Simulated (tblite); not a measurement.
**Geometry relaxation of BF4 (charge −1)**

- system: BF4, charge −1
- method: GFN2-xTB geometry optimisation, gas phase (tblite 0.8.0)

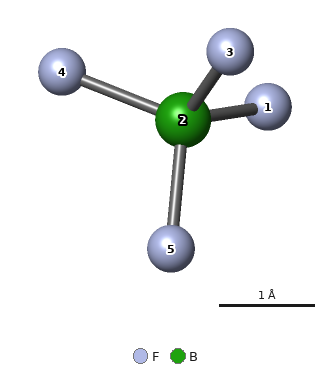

**Figure 1.** The starting structure (ball-and-stick view, seen at a tilt; atoms are numbered from 1 in the order of the input). Bond lengths as drawn: B–F 1.40 to 1.42 Å.

## Input file
```
{"job": {"kind": "relax", "xc": "GFN2-xTB", "basis": "xTB"}, "charge": -1, "multiplicity": 1}
F     -0.933851     0.342439    -1.838340
B      0.346374     0.090744    -1.340295
F      1.088525    -0.572854    -2.326500
F      0.985730     1.313460    -1.005026
F      0.273325    -0.720541    -0.192938
```

The first line tells a small driver script what to run in tblite; the rest is the geometry in Å.

Launched with:
```bash
OMP_NUM_THREADS=1 python <driver script> task.json out
```

## The program's output
```
step      E/eV     max force
  0    -561.26779    0.781
  1    -561.28249    0.453
  2    -561.28903    0.094
  3    -561.28932    0.071
  4    -561.28974    0.041
  5    -561.28984    0.033
  6    -561.28988    0.016
  7    -561.28990    0.016
  8    -561.28992    0.014
  9    -561.28992    0.010
 10    -561.28993    0.003
```

## Trajectory as extended XYZ (Å, eV, eV/Å), 11 frames, from step=0 to step=10
```
5
Properties=species:S:1:pos:R:3:forces:R:3 step=0 energy=-561.26779
F    -0.9339    0.3424   -1.8383    0.3160  -0.0140   0.2270
B     0.3464    0.0907   -1.3403    0.2280   0.0990   0.0970
F     1.0885   -0.5729   -2.3265   -0.1520   0.2220   0.3090
F     0.9857    1.3135   -1.0050   -0.3740  -0.6570  -0.1950
F     0.2733   -0.7205   -0.1929   -0.0180   0.3500  -0.4380
5
Properties=species:S:1:pos:R:3:forces:R:3 step=1 energy=-561.28249
F    -0.9293    0.3422   -1.8351    0.1770   0.0110   0.1620
B     0.3496    0.0922   -1.3389    0.1020   0.0390   0.0270
F     1.0864   -0.5697   -2.3221   -0.0400   0.1240   0.1640
F     0.9804    1.3041   -1.0078   -0.2190  -0.3790  -0.1170
F     0.2731   -0.7155   -0.1992   -0.0200   0.2050  -0.2360
5
Properties=species:S:1:pos:R:3:forces:R:3 step=2 energy=-561.28903
F    -0.9235    0.3426   -1.8298   -0.0260   0.0390   0.0580
B     0.3530    0.0935   -1.3380   -0.0450  -0.0580  -0.0550
F     1.0850   -0.5656   -2.3167    0.0900  -0.0070  -0.0270
F     0.9732    1.2916   -1.0117    0.0050   0.0260  -0.0080
F     0.2724   -0.7088   -0.2070   -0.0250   0.0000   0.0320
5
Properties=species:S:1:pos:R:3:forces:R:3 step=3 energy=-561.28932
F    -0.9239    0.3431   -1.8291   -0.0210   0.0320   0.0510
B     0.3524    0.0927   -1.3387   -0.0160  -0.0330  -0.0320
F     1.0862   -0.5657   -2.3171    0.0700   0.0000  -0.0130
F     0.9734    1.2921   -1.0117   -0.0100  -0.0060  -0.0180
F     0.2721   -0.7089   -0.2064   -0.0230   0.0070   0.0120
5
Properties=species:S:1:pos:R:3:forces:R:3 step=4 energy=-561.28974
F    -0.9249    0.3448   -1.8263   -0.0210   0.0110   0.0210
B     0.3514    0.0908   -1.3405    0.0290   0.0110   0.0120
F     1.0898   -0.5657   -2.3178    0.0250   0.0050   0.0050
F     0.9728    1.2918   -1.0126   -0.0160  -0.0280  -0.0250
F     0.2709   -0.7084   -0.2059   -0.0170   0.0010  -0.0120
5
Properties=species:S:1:pos:R:3:forces:R:3 step=5 energy=-561.28984
F    -0.9254    0.3456   -1.8247   -0.0150   0.0000   0.0070
B     0.3515    0.0902   -1.3411    0.0240   0.0160   0.0160
F     1.0917   -0.5655   -2.3178    0.0070   0.0040   0.0080
F     0.9722    1.2910   -1.0135   -0.0040  -0.0130  -0.0200
F     0.2702   -0.7081   -0.2060   -0.0120  -0.0080  -0.0120
5
Properties=species:S:1:pos:R:3:forces:R:3 step=6 energy=-561.28988
F    -0.9259    0.3460   -1.8239   -0.0050  -0.0050   0.0030
B     0.3519    0.0902   -1.3411    0.0060   0.0090   0.0090
F     1.0926   -0.5653   -2.3177    0.0000   0.0040   0.0080
F     0.9719    1.2905   -1.0142    0.0060   0.0040  -0.0120
F     0.2696   -0.7081   -0.2063   -0.0080  -0.0120  -0.0080
5
Properties=species:S:1:pos:R:3:forces:R:3 step=7 energy=-561.28990
F    -0.9261    0.3460   -1.8236    0.0010  -0.0050   0.0030
B     0.3521    0.0903   -1.3409   -0.0040   0.0030   0.0020
F     1.0929   -0.5652   -2.3175   -0.0010   0.0030   0.0080
F     0.9719    1.2904   -1.0146    0.0090   0.0100  -0.0080
F     0.2693   -0.7083   -0.2065   -0.0050  -0.0110  -0.0050
5
Properties=species:S:1:pos:R:3:forces:R:3 step=8 energy=-561.28992
F    -0.9264    0.3459   -1.8232    0.0060  -0.0040   0.0030
B     0.3522    0.0906   -1.3407   -0.0100  -0.0030  -0.0030
F     1.0931   -0.5650   -2.3172   -0.0010   0.0020   0.0050
F     0.9722    1.2906   -1.0152    0.0080   0.0110  -0.0020
F     0.2689   -0.7088   -0.2068   -0.0020  -0.0060  -0.0020
5
Properties=species:S:1:pos:R:3:forces:R:3 step=9 energy=-561.28992
F    -0.9264    0.3458   -1.8230    0.0050  -0.0020   0.0020
B     0.3522    0.0907   -1.3406   -0.0080  -0.0040  -0.0040
F     1.0932   -0.5649   -2.3168   -0.0010   0.0010   0.0020
F     0.9725    1.2909   -1.0157    0.0040   0.0060   0.0000
F     0.2686   -0.7092   -0.2070    0.0000  -0.0010   0.0000
5
Properties=species:S:1:pos:R:3:forces:R:3 step=10 energy=-561.28993
F    -0.9264    0.3457   -1.8229    0.0020   0.0000   0.0010
B     0.3521    0.0907   -1.3406   -0.0020  -0.0010  -0.0020
F     1.0932   -0.5648   -2.3167    0.0000   0.0000   0.0000
F     0.9727    1.2911   -1.0158    0.0010   0.0010   0.0010
F     0.2685   -0.7094   -0.2071    0.0000   0.0000   0.0000
```

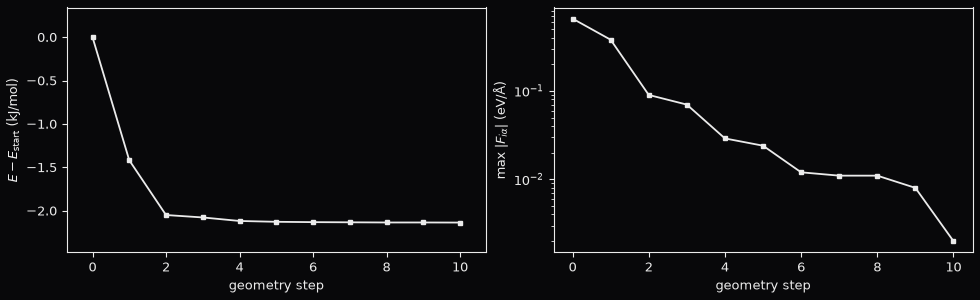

**Figure 2.** Progress of the relaxation, step by step (steps are counted from 0).

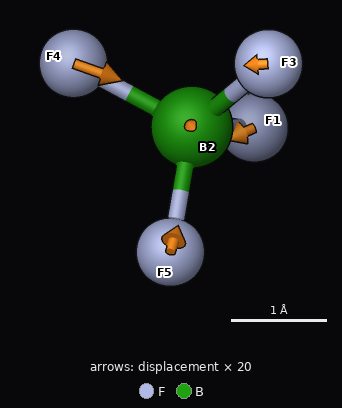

**Figure 3.** The starting structure with the displacements as orange arrows, magnified 20 times (ball-and-stick view, seen at a tilt). The two geometries are laid on each other by the best rigid fit. The atom that moves furthest after the best rigid fit is F4 (0.028 Å). By element the largest moves are F 0.028 Å, B 0.006 Å. Distances before and after: B2–F4 1.420 → 1.390 Å, B2–F5 1.407 → 1.390 Å, B2–F3 1.401 → 1.390 Å. Over 10 geometry steps the energy falls by 2.14 kJ/mol. Largest force component: 0.66 eV/Å at the start, 0.002 eV/Å at the end. (Atoms are counted from 1 in the order of the input.)

## Results in brief

```tsv
quantity	value
outcome	converged
total energy	−561.2899 eV
hardware	1 CPU thread, shared host
peak memory	0.18 GiB
```

The GFN2-xTB geometry optimisation behind this (5 atoms in its input) took 0.13 s (wall time) on one thread of Arm Neoverse V1. The machine was shared with other jobs.
